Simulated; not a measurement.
**BeSe (model cell, started as CsCl type): following an unstable mode**

Wanted: the energy along a soft mode of BeSe (model cell, started as CsCl type) and the structure at the end.

Program: an electronic-structure code. Level of theory: DFT PBEsol, scalar-relativistic, plane waves, PAW; PAW set soft_1. Results are calculated unless marked as measured.

The structure was built from a prototype and need not be the compound's stable phase.

### Step 1. The starting structure

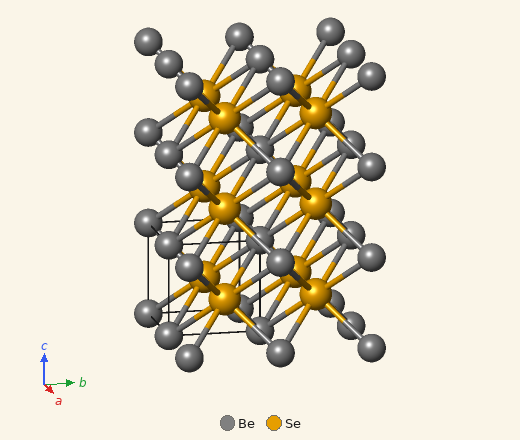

The starting structure, seen slightly off an axis (beryllium grey, selenium orange). 2×2×3 cells are drawn. Some periodic images of atoms are drawn too.

### Step 2. Response at finite wavevector

The cell comes from relaxations at this level that are not shown. Stability and thermal properties need the whole zone. Linear response on a 4×4×4 q mesh gives force constants as far as a supercell of that size would.

File input.yaml:

```yaml
crystal:
  lattice:
    - [3.0656535084, 0.0, 0.0]
    - [0.0, 3.0656535084, 0.0]
    - [0.0, 0.0, 3.0656535084]
  atoms:
    - { symbol: Be, position: [0.0, 0.0, 0.0] }
    - { symbol: Se, position: [0.5, 0.5, 0.5] }
kpoints:
  mp_grid: { grid: [16, 16, 16] }
hamiltonian:
  xc: pbesol
  pseudopotentials: { kind: paw, paw: { folder: soft_1 }, xc_functional: pbe }
scf:
  occupations: { method: methfessel_paxton, width: 0.2 }
output:
  eigenvalues: true
phonons:
  method: dfpt
  qmesh: [4, 4, 4]
  temperatures: { t_max: 1000, t_step: 50 }
  qpath:
    path:
      - [[0.0, 0.0, 0.0], [0.0, 0.5, 0.0], [0.5, 0.5, 0.0], [0.0, 0.0, 0.0], [0.5, 0.5, 0.5], [0.0, 0.5, 0.0]]
      - [[0.5, 0.5, 0.5], [0.5, 0.5, 0.0]]
    npoints: 10
```

Started as:

```sh
> dft run input.yaml --threads 4 --pin off --max-ram 10240MiB --backend cpu --events-out ev --progress --plain --runs-dir out
```

Numbers of over 12 decimals in the logs are rounded to 6 here.

Output:

```text
Engine: dft, x86_64-unknown-linux-gnu
Pseudopotentials: kind: paw
Pseudopotential: Be, paw, valence charge 2, recommended cutoff 420 eV (normal), soft_1/Be.paw
Pseudopotential: Se, paw, valence charge 16, recommended cutoff 420 eV (normal), soft_1/Se.paw
Functional definition: PBEsol
  exchange = pbesol_x
  correlation = pbesol_c
Crystal: 2 atoms, lattice volume = 28.812 Å³
Basis set: ecut = 420 eV, 587 PW (Γ), exchange–correlation on 48×48×48 points (8 copies of the dense FFT grid, shifted against one another)
Bands: 13, of which v1, the nominal top of the filled ones, is band 9 counted from 1 (8 counted from 0)
Symmetry: 48 space group operations
k-points: 165 of 4096
Non-local potential: Be, projectors of the file, l = 0: 2, l = 1: 2, l = 2: 1
Non-local potential: Se, projectors of the file, l = 0: 2, l = 1: 2, l = 2: 3, l = 3: 1
PAW form: soft (Blöchl's): semilocal exchange-correlation on the pseudo side does not see the compensation charge
PAW frozen core: Be, regenerated for the run's functional, and the local potential with it (the file was generated under x = pbe(κ = 0.804, μ = 0.219515), c = pbe(β = 0.066725))
PAW frozen core: Se, regenerated for the run's functional, and the local potential with it (the file was generated under x = pbe(κ = 0.804, μ = 0.219515), c = pbe(β = 0.066725))
PAW one-centre angular grid: Be, 110 points (default); XC on 64 Gauss nodes
PAW one-centre angular grid: Se, 590 points (default); XC on 64 Gauss nodes
Initial density: superposition of atomic densities (chi_scale 0.1, normalization cell, long waves kept (reshape's long-wave potential 0.00 eV rms))
Initial wavefunctions: pseudopotential atomic-orbital guess
Functional: x = pbesol(κ = 0.804, μ = 0.123457), c = pbesol(β = 0.046)
SCF iter   1: F=—  HF=-5513.646141 eV  |F-HF|=—  |Δ(HF+E_count)|=         —  Δρ=1.96e-2  dr2=2.81e-2  ethr=3.10e-3  ⟨swp⟩=5.9  Hψ=11744  notcnv=0
preconditioner: auto → none  [metal: Δε(μ)=0.003 eV  Ē_g=11.005 eV  σ=0.200 eV  W_gap=0.01  n_scr=6 (ndim 8)  ℏωp=19.6 eV  f_vac=0.000  D(μ)=1.11/eV (n_scr^D=6)  sad-step TF]
SCF iter   2: F=—  HF=-5513.645540 eV  |F-HF|=—  |Δ(HF+E_count)|=   6.01e-4  S|Δr|=    0.00e0  Δρ=1.12e-2  dr2=1.09e-2  ethr=1.56e-4  ⟨swp⟩=1.0  Hψ=3465  notcnv=0
SCF iter   3: F=—  HF=-5513.645559 eV  |F-HF|=—  |Δ(HF+E_count)|=   1.89e-5  S|Δr|=    0.00e0  Δρ=1.20e-3  dr2=6.90e-4  ethr=6.05e-5  ⟨swp⟩=2.0  Hψ=2866  notcnv=0
SCF iter   4: F=—  HF=-5513.645171 eV  |F-HF|=—  |Δ(HF+E_count)|=   3.88e-4  S|Δr|=    0.00e0  Δρ=4.70e-4  dr2=6.81e-5  ethr=3.84e-6  ⟨swp⟩=2.0  Hψ=3556  notcnv=0
SCF iter   5: F=—  HF=-5513.645157 eV  |F-HF|=—  |Δ(HF+E_count)|=   1.38e-5  S|Δr|=    0.00e0  Δρ=1.28e-4  dr2=6.81e-6  ethr=3.78e-7  ⟨swp⟩=2.0  Hψ=2578  notcnv=0
SCF iter   6: F=—  HF=-5513.645156 eV  |F-HF|=—  |Δ(HF+E_count)|=   1.30e-6  S|Δr|=    0.00e0  Δρ=4.84e-5  dr2=9.60e-7  ethr=3.79e-8  ⟨swp⟩=1.1  Hψ=2169  notcnv=0
SCF iter   7: F=—  HF=-5513.645155 eV  |F-HF|=—  |Δ(HF+E_count)|=   4.63e-7  S|Δr|=    0.00e0  Δρ=1.26e-6  dr2=3.40e-10  ethr=5.33e-9  ⟨swp⟩=2.0  Hψ=2607  notcnv=0
SCF iter   8: F=—  HF=-5513.645155 eV  |F-HF|=—  |Δ(HF+E_count)|=  1.09e-10  S|Δr|=    0.00e0  Δρ=5.80e-7  dr2=3.37e-11  ethr=1.89e-12  ⟨swp⟩=2.0  Hψ=3686  notcnv=0
SCF iter   9: F=-5513.645155 eV  HF=-5513.645155 eV  |F-HF|=3.64e-12  |Δ(HF+E_count)|=  2.00e-11  S|Δr|=    0.00e0  Δρ=4.33e-8  dr2=7.81e-13  ethr=1.00e-12  ⟨swp⟩=4.8  Hψ=7920  notcnv=0
SCF 1 converged in 9 iterations: F = -5513.645155 eV  dr2 = 7.81e-13
  greatest PAW one-centre occupation: 1.000 electrons in one spin orbital (limit 2), on the Se atom at site 1 (counted from 0), in its partial waves of l = 2
Initial density: read from a saved state, or passed on in memory by an earlier SCF of this step, an earlier step, the calling program or the single point that the run made first
iter 1 solved again at ethr=8.94e-7 eV; its pass at ethr=3.10e-3 eV (dr2=1.61e-4 eV) is discarded
SCF iter   1: F=—  HF=-5513.645155 eV  |F-HF|=—  |Δ(HF+E_count)|=         —  Δρ=1.02e-6  dr2=1.12e-10  ethr=8.94e-7  ⟨swp⟩=2.0  Hψ=16557  notcnv=0
eigensolver tolerance schedule: the retry pair's looser diagonalisation over-reported the residual by 1435348.90 of it (diagonalisation noise at an unbounded share of the residual, at the tolerance the schedule requests for it); recorded, not acted on — ethr = c·dr2/N_el stays at c = 1.0e-1
preconditioner: auto → none  [metal: Δε(μ)=0.013 eV  Ē_g=11.008 eV  σ=0.200 eV  W_gap=0.05  n_scr=6 (ndim 8)  ℏωp=19.6 eV  f_vac=0.000  D(μ)=1.12/eV (n_scr^D=6)]
SCF iter   2: F=—  HF=-5513.645155 eV  |F-HF|=—  |Δ(HF+E_count)|=   3.22e-8  S|Δr|=    0.00e0  Δρ=6.15e-7  dr2=6.15e-11  ethr=1.00e-12  ⟨swp⟩=3.1  Hψ=5026  notcnv=0
SCF iter   3: F=—  HF=-5513.645155 eV  |F-HF|=—  |Δ(HF+E_count)|=  6.00e-11  S|Δr|=    0.00e0  Δρ=3.89e-7  dr2=2.08e-11  ethr=1.00e-12  ⟨swp⟩=2.0  Hψ=3184  notcnv=0
SCF iter   4: F=-5513.645155 eV  HF=-5513.645155 eV  |F-HF|=2.73e-12  |Δ(HF+E_count)|=  1.73e-11  S|Δr|=    0.00e0  Δρ=2.23e-7  dr2=5.49e-12  ethr=1.00e-12  ⟨swp⟩=3.0  Hψ=5067  notcnv=0
SCF 2 converged in 4 iterations: F = -5513.645155 eV  dr2 = 5.49e-12
phonons: the bands overlap, so this run is a metal and interpolates without the dipole-dipole term. If the crystal is really an insulator or semiconductor, its LO-TO splitting is missing
NSCF: frozen V_eff on 165 k-points
NSCF: frozen V_eff on 405 k-points
DFPT response loops at q = (0, 0, 0) (fractional): preconditioner auto → Kerker (q_TF=auto, 2.523 Å⁻¹) (partly filled bands, converged f_vac=0.000); β = 1.00, the filter's whole step (`scf.mixing.beta` (0.50) is not read by the response loops under this deck's `scf.mixing.preconditioner`; to damp them name `kerker` or `kerker_dos`, under which they read `scf.mixing.beta`, and type it under 1.00, their step now; both keys bind the ground state too); Broyden in place of MSR1
NSCF: frozen V_eff on 2592 k-points
DFPT response loops at q = (0, 0, 0.25) (fractional): mixed as the last ones told, above
NSCF: frozen V_eff on 1458 k-points
DFPT response loops at q = (0, 0, -0.5) (fractional): mixed as the last ones told, above
NSCF: frozen V_eff on 4608 k-points
DFPT response loops at q = (0, 0.25, 0.25) (fractional): mixed as the last ones told, above
NSCF: frozen V_eff on 2592 k-points
DFPT response loops at q = (0, 0.25, -0.5) (fractional): mixed as the last ones told, above
NSCF: frozen V_eff on 1458 k-points
DFPT response loops at q = (0, -0.5, -0.5) (fractional): mixed as the last ones told, above
NSCF: frozen V_eff on 4352 k-points
DFPT response loops at q = (0.25, 0.25, 0.25) (fractional): mixed as the last ones told, above
NSCF: frozen V_eff on 4608 k-points
DFPT response loops at q = (0.25, 0.25, -0.5) (fractional): mixed as the last ones told, above
NSCF: frozen V_eff on 2592 k-points
DFPT response loops at q = (0.25, -0.5, -0.5) (fractional): mixed as the last ones told, above
NSCF: frozen V_eff on 810 k-points
DFPT response loops at q = (-0.5, -0.5, -0.5) (fractional): mixed as the last ones told, above
SCF converged after 9 iterations
Stability not checked: this state was not tested for a lower state beside it, because cold or Methfessel-Paxton smearing, or corrected tetrahedra, fill the levels in a way that the test cannot read (fill_not_monotonic; see scf.lower_state_search)
Free energy (F): -5513.645155 eV
Harris-Foulkes:  -5513.645155 eV  (|F-HF|=3.64e-12)
Internal energy: -5513.643316 eV  (E = F + TS)
E sigma→0 (E₀):  -5513.644696 eV
Entropy (-TS):   -0.001839 eV (-0.920 meV/atom)
Fermi energy:    10.422492 eV
--- Per-component energies (eV) ---
  E_band       = -346.714148
  E_kinetic    = 129.103071
  E_local      = -2564.243337  (includes V_loc(G=0)·N_el)
  E_nonlocal   = -348.519756
  E_hartree    = 1369.216408
  E_xc         = -104.271403
  E_vxc        = -110.466727  (∫ρ·V_xc dr)
  E_paw        = -2142.894627  (= ΣΔE_a)
  E_vpaw       = -191.019772  (= ΣTr[D̂ρ^β])
  E_aug_tail   = -0.000390  (compensation charges beyond the density's cutoff)
  E_ewald      = -1853.051266
  E_core_change = 1.017983  (= ΣΔE_core)
  E_smearing   = -0.001839  (= −TS)
  E_closure    = -0.000000  (closes the sum)
  Σ components = -5513.645155   (vs F -5513.645155, Δ=0.00e0)
--- Band table (eV; the first three rows and the last of 165) ---
  k-point 0: bands = [... 5 lower, -5.6862, 8.9194, 8.9194, 8.9194, 11.2861, 15.3972, 15.3972, 19.9204]
  k-point 1: bands = [... 5 lower, -5.6411, 8.3305, 8.9686, 8.9686, 11.5854, 15.4553, 15.8291, 19.7419]
  k-point 2: bands = [... 5 lower, -5.5081, 7.1597, 9.1146, 9.1146, 12.0095, 15.6290, 16.9805, 19.2396]
  k-point 164: bands = [... 5 lower, -0.9190, 6.1128, 6.1128, 6.1128, 9.8553, 9.8553, 9.8553, 13.1082]
--- Phonons (Γ-DFPT): 2 representative perturbations + reference (Σ response iterations 6) ---
  ASR residual: 8.776e-6 → 0.000e0 eV/Å²; symmetrization residual: 4.761e-8 eV/Å²
  ASR residual per site (eV/Å²): 8.78e-6 6.14e-6
  Γ frequencies (cm⁻¹): -231.55 -231.55 -231.55 0.00 0.00 0.00
--- Phonons (arbitrary-q DFPT): 10 irreducible q on the 4×4×4 mesh ---
  q = [0.0000, 0.0000, 0.0000] (star 1, of the zone-centre solve; hermiticity 5.97e-8, symmetrization 2.55e-11): -231.55 -231.55 -231.55 -0.00 -0.00 0.00
  q = [0.0000, 0.0000, 0.2500] (star 6, 4 solved perturbations in 4032 linear systems a pass and spin channel, the states on 1296 of 4096 k-point pairs; hermiticity 8.36e-8, symmetrization 3.61e-12): -195.35 -195.35 -193.89 -37.83 -37.83 114.45
  q = [0.0000, 0.0000, -0.5000] (star 3, 4 solved perturbations in 2268 linear systems a pass and spin channel, the states on 729 of 4096 k-point pairs; hermiticity 1.19e-13, symmetrization 3.86e-13): -176.15 -176.15 -44.28 -44.28 129.69 168.20
  q = [0.0000, 0.2500, 0.2500] (star 12, 4 solved perturbations in 7056 linear systems a pass and spin channel, the states on 2304 of 4096 k-point pairs; hermiticity 6.82e-8, symmetrization 7.85e-13): -237.95 -237.22 -112.38 -84.37 97.27 116.62
  q = [0.0000, 0.2500, -0.5000] (star 12, 6 solved perturbations on 1296 of 4096 k-point pairs; hermiticity 6.50e-8, symmetrization 1.59e-14): -217.40 -208.12 -192.92 -169.27 43.65 149.98
  q = [0.0000, -0.5000, -0.5000] (star 3, 4 solved perturbations in 2268 linear systems a pass and spin channel, the states on 729 of 4096 k-point pairs; hermiticity 3.18e-8, symmetrization 1.08e-13): -294.66 -283.48 -246.45 -246.45 140.07 140.07
  q = [0.2500, 0.2500, 0.2500] (star 8, 2 solved perturbations on 2176 of 4096 k-point pairs; hermiticity 3.41e-7, symmetrization 7.62e-12): -165.49 -165.49 -116.41 -80.70 93.83 93.83
  q = [0.2500, 0.2500, -0.5000] (star 12, 4 solved perturbations in 7056 linear systems a pass and spin channel, the states on 2304 of 4096 k-point pairs; hermiticity 7.94e-8, symmetrization 1.44e-12): -251.31 -233.71 -111.64 101.17 102.62 137.35
  q = [0.2500, -0.5000, -0.5000] (star 6, 4 solved perturbations in 4032 linear systems a pass and spin channel, the states on 1296 of 4096 k-point pairs; hermiticity 3.21e-8, symmetrization 4.06e-13): -150.52 -148.23 -148.23 -136.94 138.26 138.26
  q = [-0.5000, -0.5000, -0.5000] (star 1, 2 solved perturbations on 405 of 4096 k-point pairs; hermiticity 3.62e-12, symmetrization 2.00e-11): 40.45 40.45 40.45 154.69 154.69 154.69
  sum rule: each row above includes the acoustic sum rule's correction from the zone centre's row sums; it moved no ω² by more than (0.51 cm⁻¹)²
  mesh force constants: q→R imaginary residual 2.07e-18; ASR residual 8.776e-6 → 0.000e0 eV/Å²; symmetrization residual 7.105e-15 eV/Å²
  interpolated dispersion: 62 rows × 6 modes
  density of states and harmonic sums: on the 20×20×20 q-mesh, interpolated from the force constants of a 4×4×4 supercell (no non-analytic term)
  largest difference from the sums on the solved wave vectors: F 5.31e-2 eV, S 6.55e-5 and C_V 1.65e-5 eV/K
  zero-point energy: 0.014365 eV/cell   skipped modes (ω ≤ 0): 1050, of them read as no rigid motion or as one in doubt: 1047 (3.731e0 modes/cell left out, lowest -294.66 cm⁻¹)   left out of the sums: 6.22e-1 of the cell's modes: C_V's classical limit lies that fraction below 3 k_B per atom; for a crystal, a wire or a layer, F and S can be off by more, and a phonons.interpolated_qmesh denser along its periods is the remedy for the sampling
```

It took 4 min on 4 threads of Intel Xeon Platinum 8488C (Sapphire Rapids), shared host; peak memory 2.3 GiB.

Reading the cycles: dr2 is the Hartree energy of the density residual (eV), the measure of convergence; HF is the Harris–Foulkes estimate of the energy, which meets the free energy F at convergence.

Numbers from this step:

| Property | Result |
| --- | --- |
| volume per atom | 14.41 Å³ |
| gap on the k-mesh | 0 eV |
| sum-rule residual before enforcement | 8.78e-6 eV/Å² |
| lowest frequency on the path | -294.7 cm⁻¹ |
| point group | m-3m |
| highest frequency on the path or at a solved wavevector | 168.6 cm⁻¹ |
| highest optical mode at the zone centre (no LO-TO term) | -231.6 cm⁻¹ |
| lowest optical zone-centre mode | -231.6 cm⁻¹ |
| lowest mode on the q mesh (acoustic modes at Γ apart) | -294.7 cm⁻¹ |

Frequencies (cm⁻¹) solved at each irreducible wavevector; negative means imaginary. Frequencies by wavevector, by row:

```
q in reciprocal lattice units  star  mode 1  mode 2  mode 3  mode 4  mode 5  mode 6
                        0 0 0     1  -231.6  -231.6  -231.6       0       0       0
                     0 0 0.25     6  -195.3  -195.3  -193.9   -37.8   -37.8   114.5
                     0 0 -0.5     3  -176.2  -176.2   -44.3   -44.3   129.7   168.2
                  0 0.25 0.25    12  -237.9  -237.2  -112.4   -84.4    97.3   116.6
                  0 0.25 -0.5    12  -217.4  -208.1  -192.9  -169.3    43.6     150
                  0 -0.5 -0.5     3  -294.7  -283.5  -246.4  -246.4   140.1   140.1
               0.25 0.25 0.25     8  -165.5  -165.5  -116.4   -80.7    93.8    93.8
               0.25 0.25 -0.5    12  -251.3  -233.7  -111.6   101.2   102.6   137.3
               0.25 -0.5 -0.5     6  -150.5  -148.2  -148.2  -136.9   138.3   138.3
               -0.5 -0.5 -0.5     1    40.5    40.5    40.5   154.7   154.7   154.7
```

Interpolated from a 4×4×4 q mesh. The phonon branches at the labelled points (cm⁻¹):

```
    point  branch 1  branch 2  branch 3  branch 4  branch 5  branch 6
        Γ      -232      -232      -232         0         0         0
        X      -176      -176       -44       -44       130       168
        M      -295      -284      -246      -246       140       140
        Γ      -232      -232      -232         0         0         0
        R        40        40        40       155       155       155
        X      -176      -176       -44       -44       130       168
jump to R        40        40        40       155       155       155
        M      -295      -284      -246      -246       140       140
```

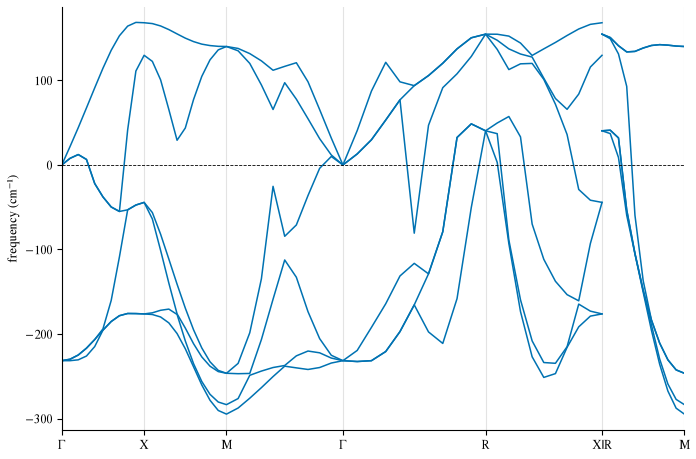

Phonon branches along the path.

Symmetry leaves 10 wavevectors to solve. The lowest mode among them, the acoustic zeros apart, lies at q = (0, -0.5, -0.5) and is imaginary, 294.7i cm⁻¹, so the energy falls along it.

### Step 3. The mode frozen in, largest atomic shift 0 Å

The mode followed lies at q = (0, -0.5, -0.5) with frequency 283.5i cm⁻¹, one of the unstable modes though not the softest. At small amplitude the distorted cell has space group no. 129 by a symmetry search on the positions. The undistorted cell that holds it gives the zero of energy on the same k mesh.

System of this step: BeSe (model cell, started as CsCl type). It takes space group Pm-3m (No. 221, cubic). Conventional cell: a = 3.066 Å, b = 3.066 Å, c = 3.066 Å, α = 90.00°, β = 90.00°, γ = 90.00°. Nearest to Be lie 8 Se at 2.65 Å. Nearest to Se lie 8 Be at 2.65 Å. Farther neighbours and most contacts between anions are not listed.

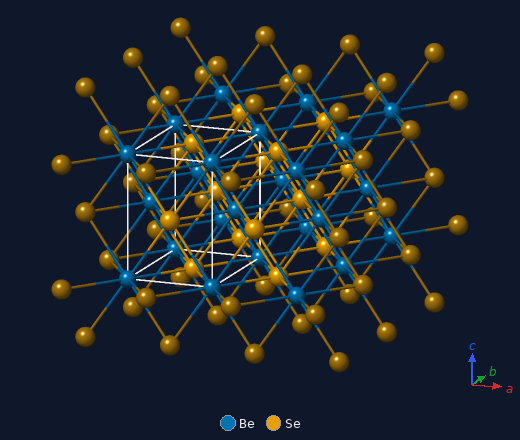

The cell of this step (beryllium blue, selenium orange). 2×2×1 cells are drawn. Some periodic images of atoms are drawn too.

input.yaml, the sections that differ from step 2:

```yaml
crystal:
  lattice:
    - [-3.0656535084, 0.0, 0.0]
    - [0.0, -3.0656535084, -3.0656535084]
    - [0.0, -3.0656535084, 3.0656535084]
  atoms:
    - { symbol: Be, position: [0.0, 0.5, 0.5] }
    - { symbol: Be, position: [0.0, 0.0, 0.0] }
    - { symbol: Se, position: [0.5, 0.0, 0.5] }
    - { symbol: Se, position: [0.5, 0.5, 0.0] }
kpoints:
  mp_grid: { grid: [14, 10, 10] }
output:
  forces: true
  stress: true
  eigenvalues: true
# hamiltonian, scf: as in step 2
# phonons: removed
```

Output:

```text
[...]
Crystal: 4 atoms, lattice volume = 57.623 Å³
Basis set: ecut = 420 eV, 1139 PW (Γ), exchange–correlation on 48×60×60 points (8 copies of the dense FFT grid, shifted against one another)
Bands: 22, of which v1, the nominal top of the filled ones, is band 18 counted from 1 (17 counted from 0)
Symmetry: 32 space group operations
[...]
k-points: 168 of 1400
[...]
--- Band table (eV; the first three rows and the last of 168) ---
  k-point 0: bands = [... 14 lower, 8.4444, 8.9249, 8.9249, 8.9274, 11.2854, 11.9985, 15.3985, 15.4012]
  k-point 1: bands = [... 14 lower, 8.4826, 8.6394, 8.7214, 8.9905, 11.7093, 11.9270, 15.6012, 15.8226]
  k-point 2: bands = [... 14 lower, 7.6323, 7.9523, 9.1774, 9.5000, 11.7055, 12.4794, 16.2097, 16.6882]
  k-point 167: bands = [... 14 lower, 3.7639, 3.7639, 8.4465, 8.4465, 11.9938, 11.9938, 17.3218, 17.3218]
[key lines of the parts left out:]
SCF converged after 7 iterations
Free energy (F): -11027.298622 eV
Fermi energy:    10.437296 eV
P = ⅓ Tr σ = 0.1474 GPa (1.474 kbar)
```

Run time: 2.6 s. Hardware: 4 threads; peak memory 0.51 GiB.

This step gave:

```yaml
pressure: 0.1474 GPa
energy_from_the_undistorted_cell: 0 meV/atom
```

The run ends at a pressure of 0.15 GPa.

### Step 4. The mode frozen in, largest atomic shift 0.6 Å

The atoms are moved along the unstable eigenvector, the largest shift by 0.6 Å, with the cell fixed.

input.yaml: that of step 3 with these lines changed.

```diff
@@ -6,4 +6,4 @@
   atoms:
-    - { symbol: Be, position: [0.0, 0.5, 0.5] }
-    - { symbol: Be, position: [0.0, 0.0, 0.0] }
+    - { symbol: Be, position: [0.1957168344, 0.5, 0.5] }
+    - { symbol: Be, position: [-0.1957168344, 0.0, 0.0] }
     - { symbol: Se, position: [0.5, 0.0, 0.5] }
```

Output:

```text
[...]
Crystal: 4 atoms, lattice volume = 57.623 Å³
Basis set: ecut = 420 eV, 1139 PW (Γ), exchange–correlation on 48×60×60 points (8 copies of the dense FFT grid, shifted against one another)
Bands: 22, of which v1, the nominal top of the filled ones, is band 18 counted from 1 (17 counted from 0)
Symmetry: 16 space group operations
[...]
k-points: 168 of 1400
[...]
--- Band table (eV; the first three rows and the last of 168) ---
  k-point 0: bands = [... 14 lower, 8.1612, 8.4415, 8.4415, 9.7003, 11.3261, 11.9137, 13.7860, 15.2329]
  k-point 1: bands = [... 14 lower, 8.0920, 8.1721, 8.3702, 9.7926, 11.5755, 11.8490, 14.0510, 15.6421]
  k-point 2: bands = [... 14 lower, 7.3495, 7.5147, 8.8963, 10.1335, 11.5237, 12.1724, 14.8414, 16.5635]
  k-point 167: bands = [... 14 lower, 4.0915, 4.0915, 8.5772, 8.5772, 11.6100, 11.6100, 16.8680, 16.8680]
[key lines of the parts left out:]
SCF converged after 7 iterations
Free energy (F): -11027.895691 eV
Fermi energy:    10.299141 eV
P = ⅓ Tr σ = 6.6868 GPa (66.868 kbar)
```

The job ended after 3 s (4 threads; peak memory 0.51 GiB; 10 s of CPU time).

This step gave:

* pressure: 6.687 GPa
* energy from the undistorted cell: -149.1 meV/atom

The energy, extrapolated to zero smearing, is -149.07 meV/atom against the undistorted cell.

The run ends at a pressure of 6.69 GPa, with forces up to 0.55 eV/Å.

(Continued in part 2 of 3.)

[Logs are printed without paths, hosts, clocks, repeated set-up lines and the standing remarks that a program may print on its own settings, such as how far it seeks lower states.]

[Hosts, paths, dates, database ids (printed as entryN), source tags and the programs' standing remarks are cut or masked in the printed files.]
